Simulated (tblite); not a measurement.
# Geometry relaxation, with input and output: C$_{3}$H$_{7}$ClF$_{2}$Ge$_{2}$ (part 1 of 2)

- system: C$_{3}$H$_{7}$ClF$_{2}$Ge$_{2}$
- method: GFN2-xTB geometry optimisation, gas phase (tblite 0.8.0)

It belongs to a series of runs on one base structure; here: GeH2 inserted into a C-C bond.

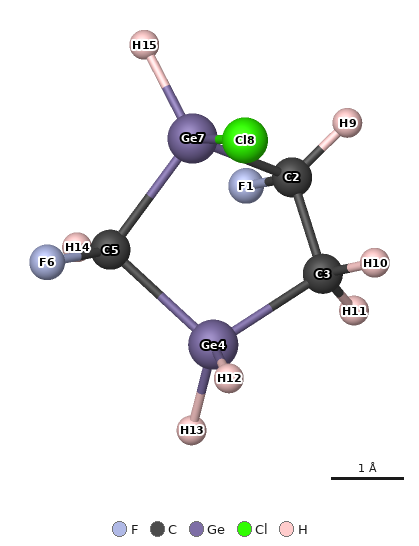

Figure 1. The starting structure (ball-and-stick view, seen at a tilt; atoms are numbered from 1 in the order of the input). Sticks mark near contacts.

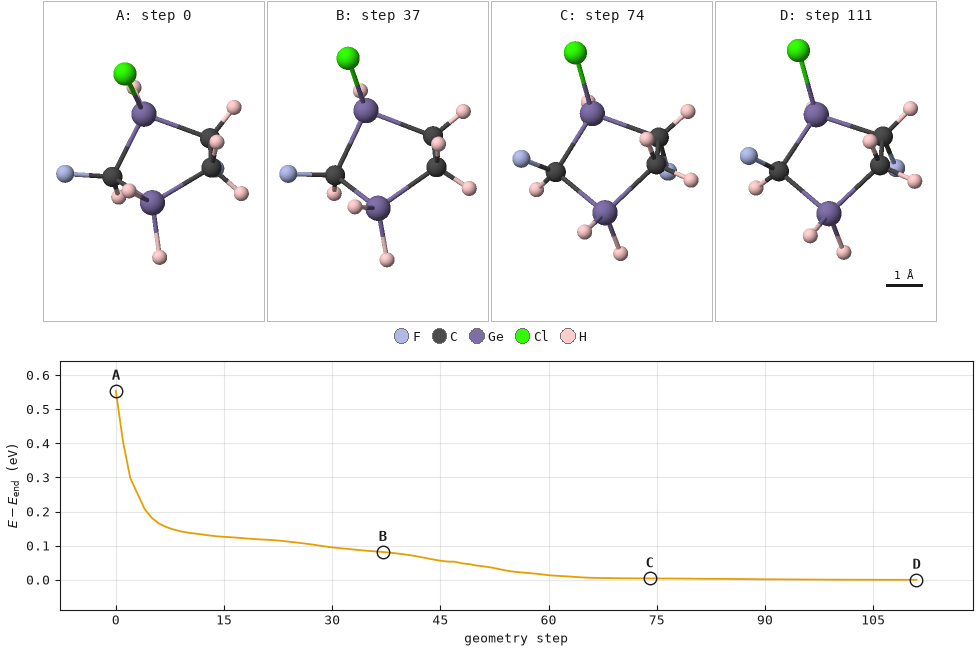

Figure 2. Frames of the relaxation (ball-and-stick view, seen at a tilt) above the curves, on which the letters mark them (steps are counted from 0).

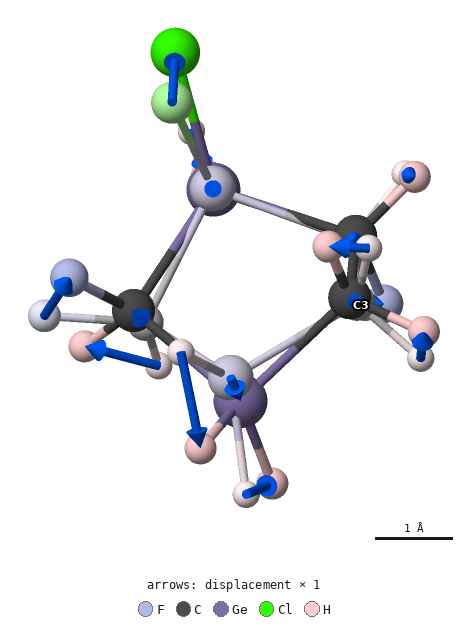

Figure 3. Start (faint) and end (solid) with the displacements as blue arrows, at true length (ball-and-stick view, seen at a tilt). The two geometries are laid on each other by the best rigid fit. Over 111 geometry steps the energy falls by 0.554 eV. Largest force component: 1.5 eV/Å at the start, 0.008 eV/Å at the end. The atom that moves furthest after the best rigid fit is H12 (1.33 Å). By element the largest moves are H 1.33 Å, Cl 1.23 Å, F 1.20 Å, C 0.43 Å, Ge 0.43 Å. Among the contacts that change: C2–Ge7 1.963 → 2.026 Å, C5–Ge7 1.960 → 2.021 Å, C3–Ge4 1.925 → 1.985 Å, Ge7–Cl8 2.154 → 2.096 Å. Among the angles that change: Ge7–C2–H9 107.8° → 115.9°, Ge4–C5–Ge7 96.1° → 104.2°, F1–C2–H9 113.5° → 106.0°. (Atoms are counted from 1 in the order of the input.)

The input that produced these results follows, with the program's output.

## The input
```
{"job": {"kind": "relax", "xc": "GFN2-xTB", "basis": "xTB"}, "charge": 0, "multiplicity": 1}
F     -1.276200    -0.101100     1.763000
C     -0.956700     0.839200     0.792700
C     -1.362800     0.310200    -0.540600
Ge    -0.139000    -1.077500    -1.073000
C      1.265900    -0.999400     0.302200
F      2.505500    -1.253400    -0.210800
Ge     1.005000     0.888700     0.759300
Cl     1.715900     2.090700    -0.881000
H     -1.311700     1.843900     1.026200
H     -1.349700     1.166900    -1.237100
H     -2.372400    -0.138000    -0.425700
H      0.466700    -0.725600    -2.433200
H     -0.809200    -2.463700    -1.137900
H      0.997800    -1.640800     1.161700
H      1.616700     1.268100     2.112300
```

The first line tells a small driver script what to run in tblite; the rest is the geometry in Å.

Run as:
```bash
OMP_NUM_THREADS=1 python <driver script> task.json out
```

## Output
```
step      E/eV     max force
  0    -758.17612    1.884
  1    -758.32550    1.037
  2    -758.43181    0.617
  3    -758.47758    0.553
  4    -758.52305    0.537
  5    -758.54897    0.414
  6    -758.56550    0.323
  7    -758.57560    0.213
  8    -758.58284    0.198
  9    -758.58825    0.188
 10    -758.59201    0.154
 11    -758.59467    0.134
 12    -758.59745    0.138
 13    -758.60038    0.151
 14    -758.60271    0.134
 15    -758.60424    0.119
 16    -758.60552    0.108
 17    -758.60710    0.108
 18    -758.60895    0.110
 19    -758.61059    0.087
 20    -758.61180    0.081
 21    -758.61288    0.075
 22    -758.61424    0.102
 23    -758.61615    0.124
 24    -758.61846    0.152
 25    -758.62085    0.164
 26    -758.62335    0.140
 27    -758.62618    0.133
 28    -758.62927    0.152
 29    -758.63244    0.142
 30    -758.63523    0.122
 31    -758.63744    0.129
 32    -758.63944    0.133
 33    -758.64152    0.166
 34    -758.64361    0.157
 35    -758.64551    0.123
 36    -758.64717    0.120
 37    -758.64880    0.101
 38    -758.65071    0.130
 39    -758.65300    0.159
 40    -758.65569    0.145
 41    -758.65881    0.157
 42    -758.66246    0.134
 43    -758.66656    0.162
 44    -758.67069    0.167
 45    -758.67429    0.147
 46    -758.67674    0.192
 47    -758.67726    0.256
 48    -758.68199    0.135
 49    -758.68428    0.106
 50    -758.68843    0.106
 51    -758.69084    0.159
 52    -758.69395    0.180
 53    -758.69825    0.156
 54    -758.70274    0.178
 55    -758.70579    0.167
 56    -758.70831    0.128
 57    -758.70984    0.136
 58    -758.71198    0.112
 59    -758.71414    0.090
 60    -758.71678    0.084
 61    -758.71824    0.105
 62    -758.71950    0.144
 63    -758.72071    0.118
 64    -758.72229    0.106
 65    -758.72357    0.079
 66    -758.72440    0.085
 67    -758.72484    0.062
 68    -758.72513    0.049
 69    -758.72539    0.041
 70    -758.72568    0.035
 71    -758.72586    0.033
 72    -758.72600    0.030
 73    -758.72608    0.029
 74    -758.72616    0.025
 75    -758.72625    0.023
 76    -758.72635    0.026
 77    -758.72646    0.028
 78    -758.72659    0.032
 79    -758.72677    0.033
 80    -758.72701    0.036
 81    -758.72723    0.035
 82    -758.72738    0.026
 83    -758.72748    0.025
 84    -758.72758    0.023
 85    -758.72773    0.031
 86    -758.72793    0.045
 87    -758.72818    0.050
 88    -758.72843    0.041
 89    -758.72864    0.028
 90    -758.72879    0.030
 91    -758.72890    0.028
 92    -758.72899    0.026
 93    -758.72909    0.027
 94    -758.72920    0.032
 95    -758.72934    0.033
 96    -758.72945    0.026
 97    -758.72956    0.024
 98    -758.72967    0.025
 99    -758.72978    0.022
100    -758.72986    0.018
101    -758.72992    0.016
102    -758.72996    0.018
103    -758.73002    0.021
104    -758.73010    0.018
105    -758.73016    0.015
106    -758.73019    0.012
107    -758.73021    0.011
108    -758.73023    0.010
109    -758.73025    0.011
110    -758.73028    0.012
111    -758.73031    0.010
```

## Trajectory as extended XYZ (Å, eV, eV/Å), 15 of the 112 frames kept, from step=0 to step=111
```
15
Properties=species:S:1:pos:R:3:forces:R:3 step=0 energy=-758.17612
F    -1.2762   -0.1011    1.7630   -0.2110   0.2950   0.2160
C    -0.9567    0.8392    0.7927    0.6740   0.5720   0.0920
C    -1.3628    0.3102   -0.5406   -1.5470   0.4030  -0.1670
Ge   -0.1390   -1.0775   -1.0730    0.2870  -1.3590  -1.2730
C     1.2659   -0.9994    0.3022   -0.7070  -0.0740   0.2280
F     2.5055   -1.2534   -0.2108    0.5130  -0.4820   0.1000
Ge    1.0050    0.8887    0.7593    1.3960   0.7670   0.3440
Cl    1.7159    2.0907   -0.8810   -0.1990  -0.2220   0.5500
H    -1.3117    1.8439    1.0262   -0.8510  -0.3420   0.3500
H    -1.3497    1.1669   -1.2371   -0.3390  -0.5020   0.0890
H    -2.3724   -0.1380   -0.4257    0.2090   0.6110  -0.4200
H     0.4667   -0.7256   -2.4332   -0.1310  -0.2560   0.3120
H    -0.8092   -2.4637   -1.1379    0.1710   0.3430  -0.0740
H     0.9978   -1.6408    1.1617    0.6340   0.0420  -0.3430
H     1.6167    1.2681    2.1123    0.1030   0.2040  -0.0060
15
Properties=species:S:1:pos:R:3:forces:R:3 step=8 energy=-758.58284
F    -1.2524   -0.0346    1.7903    0.0240  -0.1040  -0.0150
C    -0.9324    0.8810    0.7833   -0.0050   0.0130   0.0620
C    -1.4030    0.3210   -0.5462   -0.0290   0.0210   0.0100
Ge   -0.1570   -1.1229   -1.1239    0.0570  -0.1450  -0.0770
C     1.2662   -1.0068    0.2744   -0.0120  -0.0040   0.0210
F     2.5266   -1.3332   -0.1919    0.0010   0.0030  -0.1120
Ge    1.0845    0.9115    0.8099    0.0650   0.1590  -0.0030
Cl    1.7248    2.1088   -0.8083    0.0350   0.0300   0.1930
H    -1.4524    1.7968    1.0680   -0.0400   0.0930  -0.0690
H    -1.4165    1.1245   -1.2800    0.0710   0.0610  -0.0540
H    -2.4239   -0.0425   -0.4585   -0.1160  -0.0430   0.0600
H     0.4733   -0.7899   -2.4534   -0.0800  -0.1280   0.0740
H    -0.8041   -2.4916   -1.1744    0.0690   0.0950  -0.0340
H     1.0782   -1.6535    1.1297   -0.0430  -0.0780   0.0510
H     1.6836    1.3394    2.1591    0.0020   0.0250  -0.1070
15
Properties=species:S:1:pos:R:3:forces:R:3 step=16 energy=-758.60552
F    -1.2421   -0.0470    1.7751   -0.0140  -0.0230   0.0450
C    -0.9366    0.8860    0.7785   -0.0030  -0.0280   0.0460
C    -1.4116    0.3209   -0.5461    0.0290   0.0070  -0.0310
Ge   -0.1662   -1.1324   -1.1105   -0.0180  -0.0860  -0.0630
C     1.2600   -1.0061    0.2803   -0.0020  -0.0230  -0.0500
F     2.5052   -1.3316   -0.2282    0.0250   0.0220  -0.0280
Ge    1.0851    0.9204    0.8157    0.0150   0.0710  -0.0100
Cl    1.7660    2.1644   -0.7337    0.0340   0.0420   0.0250
H    -1.4738    1.7972    1.0542    0.0290   0.0130   0.0140
H    -1.3998    1.1198   -1.2848   -0.0140   0.0460  -0.0720
H    -2.4383   -0.0307   -0.4481   -0.0220  -0.0050  -0.0190
H     0.4517   -0.8540   -2.4507   -0.0040   0.0090   0.0150
H    -0.7914   -2.4978   -1.1892   -0.0390  -0.0450   0.0620
H     1.0849   -1.6699    1.1275    0.0040   0.0200   0.0300
H     1.7025    1.3688    2.1383   -0.0200  -0.0220   0.0370
15
Properties=species:S:1:pos:R:3:forces:R:3 step=24 energy=-758.61846
F    -1.2399   -0.0617    1.7612    0.0280   0.0380  -0.0130
C    -0.9365    0.8796    0.7706    0.0140  -0.0010  -0.0410
C    -1.4134    0.3194   -0.5601   -0.0050   0.0320   0.0150
Ge   -0.1893   -1.1706   -1.1021   -0.0620   0.0150  -0.0880
C     1.2620   -0.9917    0.2551   -0.0010  -0.0230  -0.0220
F     2.4959   -1.3110   -0.2816    0.0540  -0.0120  -0.0090
Ge    1.0931    0.9337    0.8065   -0.0900   0.0100   0.0670
Cl    1.8275    2.2528   -0.6453    0.0070   0.0330  -0.0520
H    -1.4624    1.7962    1.0581   -0.0040  -0.0720  -0.0300
H    -1.3835    1.1178   -1.3037    0.0150  -0.0410   0.0010
H    -2.4490   -0.0162   -0.4725    0.0470   0.0310   0.0000
H     0.4287   -0.9061   -2.4532   -0.0730  -0.0610   0.0750
H    -0.8287   -2.5452   -1.1286    0.0560   0.1320   0.0490
H     1.1095   -1.6398    1.1191    0.0510  -0.0130   0.0180
H     1.6815    1.3509    2.1545   -0.0370  -0.0680   0.0310
15
Properties=species:S:1:pos:R:3:forces:R:3 step=32 energy=-758.63944
F    -1.2006   -0.0784    1.7222   -0.0060   0.0340  -0.0590
C    -0.9304    0.8798    0.7343    0.0200   0.0630  -0.0190
C    -1.4123    0.3247   -0.5931    0.0150   0.0570   0.0360
Ge   -0.2243   -1.1990   -1.0686   -0.0130  -0.0550  -0.0880
C     1.2907   -0.9598    0.1988    0.0450   0.0390   0.0670
F     2.5027   -1.2698   -0.3900    0.0390   0.0520  -0.0500
Ge    1.0975    0.9560    0.7950   -0.0650  -0.0340   0.1110
Cl    1.9076    2.4020   -0.4895   -0.0260  -0.0260  -0.0220
H    -1.4738    1.7794    1.0344   -0.0110  -0.0010   0.0220
H    -1.3305    1.1029   -1.3543   -0.0220   0.0120   0.0450
H    -2.4626    0.0342   -0.5167    0.0730   0.0110  -0.0270
H     0.3259   -1.0572   -2.4570   -0.0240  -0.0330  -0.0300
H    -0.8806   -2.5442   -0.9479   -0.0110  -0.0520   0.0360
H     1.2068   -1.5881    1.0866   -0.0090  -0.0690   0.0060
H     1.5796    1.2256    2.2239   -0.0040   0.0030  -0.0280
```

Cost: the GFN2-xTB geometry optimisation behind this (15 atoms in its input) took 3.4 s of wall time on one thread of Intel Xeon at 2.5 GHz, with a peak memory of 0.18 GiB. The host was shared with other jobs, which can slow a run.
